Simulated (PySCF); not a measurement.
Frequency calculation of BN₂

- system: BN₂, multiplicity 2
- method: UKS-based PBE0, B def2-TZVP, N def2-TZVP; non-relativistic Hamiltonian; density fitting (PySCF 2.14.0)

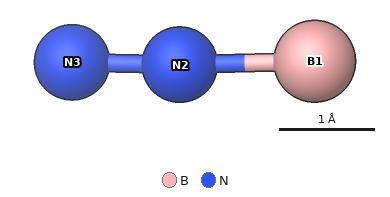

**Figure 1.** The structure as given in the input (ball-and-stick view, seen on its broad side; atoms are numbered from 1 in the order of the input). Bond lengths as drawn: B–N 1.43 Å and N–N 1.14 Å.

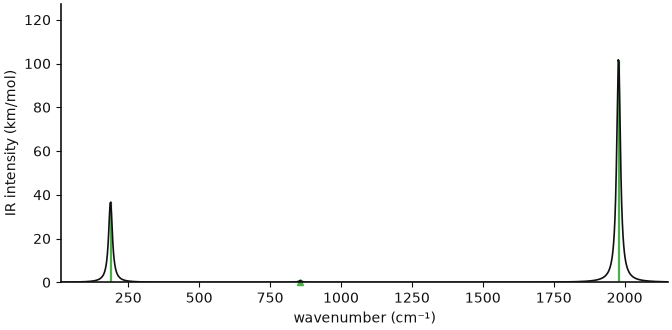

**Figure 2.** Harmonic infrared spectrum, unscaled: sticks (degenerate modes added up, dark ones marked on the axis) with a Lorentzian envelope of 16 cm⁻¹ full width, scaled to the tallest stick. 3 modes from 187 to 1979 cm⁻¹, none imaginary. The strongest line is at 1979 cm⁻¹ (102 km/mol). All modes, in cm⁻¹ (km/mol): 187 (37), 856 (0.7), 1979 (102).

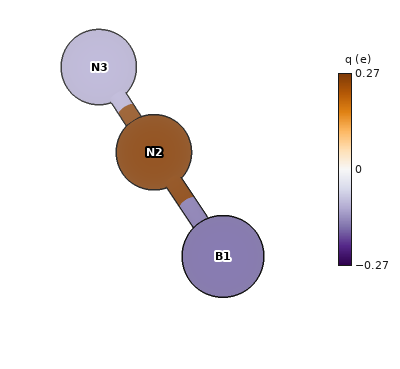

**Figure 3.** Mulliken charges, as the colour of each atom (ball-and-stick view, seen at an oblique angle; atoms are numbered from 1 in the order of the input). By element: B −0.15 and N −0.11 to +0.26 e.

These pictures come from the run below.

The input
```python
from pyscf import gto, scf, dft
mol = gto.M(atom='''
B      1.436267     0.009142     0.000500
N      0.005723    -0.018483    -0.001011
N     -1.134925     0.011296     0.000618''',
    basis={'B': 'def2-TZVP', 'N': 'def2-TZVP'},
    charge=0, spin=1)
mf = dft.UKS(mol, xc='PBE0')
mf.grids.atom_grid = (75, 302)
aux = {'B': 'def2-universal-JKFIT', 'N': 'def2-universal-JKFIT'}
mf = mf.density_fit(auxbasis=aux)
mf.conv_tol = 1e-09
mf.diis_space = 10
mf.max_cycle = 60
mf.verbose = 4
mf.kernel()
```

The script is an equivalent of the set-up of the self-consistent field. The run itself was carried out by a driver, which started from the orbitals of the step before it where there was one and computed the further properties.

Command:
```bash
OMP_NUM_THREADS=4 python axn.py task.json out
```

Log
```
init E= -134.085073760232
  alpha nocc = 10  HOMO = -0.251629035248953  LUMO = -0.112407826723471
  beta  nocc = 9  HOMO = -0.275359892479077  LUMO = -0.135530959811179
  HOMO = -0.251629035249  LUMO = -0.135530959811  gap/eV = 3.15919
cycle= 1 E= -134.085073760235  delta_E= -2.96e-12  |g|= 1.62e-06  |ddm|= 3.28e-06
  alpha nocc = 10  HOMO = -0.251629408888231  LUMO = -0.112408135339775
  beta  nocc = 9  HOMO = -0.275359351806177  LUMO = -0.135531320885956
  HOMO = -0.251629408888  LUMO = -0.135531320886  gap/eV = 3.15919
Extra cycle  E= -134.085073760235  delta_E= -8.53e-14  |g|= 2.85e-06  |ddm|= 3.62e-06
converged SCF energy = -134.085073760235  <S^2> = 1.0760139  2S+1 = 2.3030535
```

Key numbers

- outcome: converged
- total energy: −134.085074 hartree
- ⟨S²⟩: 1.076
- zero-point energy: 0.006885 hartree
- dipole moment: 1.42 D
- wavenumbers, lowest and highest: 187 and 1979 cm⁻¹
- hardware: 4 threads of Arm Neoverse N1, 98 GiB of memory available, shared host
- wall time: 62 s (CPU time 2.8 min)
- peak memory: 0.87 GiB

Checks after the run noted: spin contamination. ⟨S²⟩ is 1.08 against 0.75 for a pure state: the solution is spin-contaminated.
